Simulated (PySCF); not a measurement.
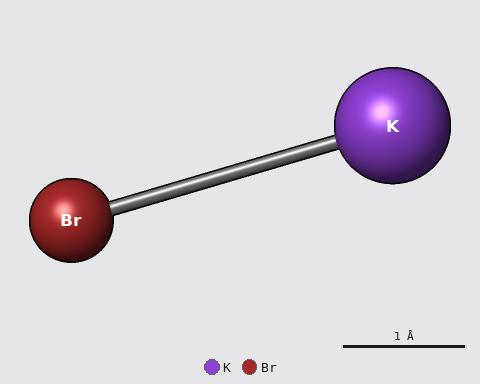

A diatomic species, drawn at its HF/STO-3G bond length. Charge 0, singlet. Program: PySCF 2.14.0; non-relativistic.

Give the equilibrium distance, the harmonic wavenumber and the dissociation energy to ground-configuration atoms with HF/STO-3G; PBE/STO-3G; TPSS/STO-3G; r2SCAN/STO-3G.

The species is KBr.

| level | r_e (Å) | ω_e (cm⁻¹) | D_e (eV) |
| --- | --- | --- | --- |
| HF/STO-3G | 2.782 | 310 | 2.65 |
| PBE/STO-3G | 2.773 | 291 | 3.62 |
| TPSS/STO-3G | 2.776 | 293 | 3.68 |
| r2SCAN/STO-3G | 2.774 | 296 | 3.54 |
